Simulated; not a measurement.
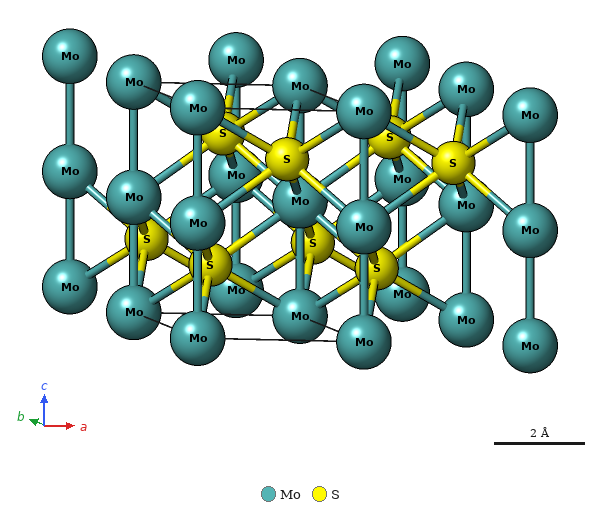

Figure 1. The input geometry (ball-and-stick view of the cell of the calculation, repeated 2 × 2 × 1, seen slightly off an axis). An atom can appear more than once, as a periodic image. Near neighbours in the periodic cell (some may lie outside the picture): Mo has 2 Mo at 2.61 Å and 6 S at 2.52 Å; S has 6 Mo at 2.52 Å.

# MoS: single-point calculation

The run: single-point calculation of MoS (4 atoms in the cell). Method and program: DFT, PBE, plane waves, PAW.

The structure was built on a prototype by a generator; it need not be a known phase.

## Input
```yaml
crystal:
  lattice:
    - [3.741787499325, 2.886752581479e-11, 0.0]
    - [-1.870893749687, 3.240483029964, 0.0]
    - [0.0, 0.0, 5.2106342672]
  atoms:
    - { symbol: Mo, position: [0.0, 0.0, 0.0], spin: 3.0 }
    - { symbol: Mo, position: [0.0, 0.0, 0.5], spin: 3.0 }
    - { symbol: S, position: [0.3333333333333, 0.6666666666667, 0.25] }
    - { symbol: S, position: [0.6666666666667, 0.3333333333333, 0.75] }
basis:
  ecutwfc: 420
  ecutrho_ratio: 4
kpoints:
  mp_grid: { grid: [12, 12, 8] }
hamiltonian:
  xc: pbe
scf:
  occupations: { method: gaussian, width: 0.05 }
  n_extra_bands: 1
output:
  forces: true
  stress: true
magnetization:
  spin_polarized: true
```

Launched with:
```bash
dft run input.yaml --threads 2 --pin off --max-ram 2662MiB --backend cpu --events-out ev --progress --plain --runs-dir out
```

## Output
```
Error: inconsistent input (scf.n_extra_bands): n_bands = 21 cannot host the net starting moment |Σ_I m_I| = 6.0000 μB: with N_el = 40 the majority spin channel must hold (N_el + |M|)/2 = 23.0000 electrons at no more than one per band — at least 23 bands (21 bands cap the reachable moment at 2·n_bands − N_el = 2.0000 μB); raise scf.n_extra_bands until at least 23 bands are solved (omitted, it auto-derives to 28) or lower the seeds (crystal.atoms[].spin / magnetization.per_species / magnetization.initial_magnetization)
```

## Outcome

- outcome: refused by the program
- space group (tolerance 0.01 Å): P6₃/mmc (194)
- hardware: 2 threads of Arm Neoverse V1, 24 GiB of memory available, shared host

## What went wrong

Settings chosen away from the usual ones: kpoints.mp_grid.grid = [12, 12, 8], scf.n_extra_bands = 1. The program refused the input: “inconsistent input (scf.n_extra_bands): n_bands = 21 cannot host the net starting moment |Σ_I m_I| = 6.0000 μB: with N_el = 40 the majority spin channel must hold (N_el + |M|)/2 = 23.0000 electrons at no more than one per band — at least 23 bands (21 bands cap the reachable moment at 2·n_bands − N_el = 2.0000 μB) …”

Run time: the run behind this (4 atoms in its input) lasted 0.06 s of wall time on 2 threads of Arm Neoverse V1. The machine was shared, and the program was a development build.
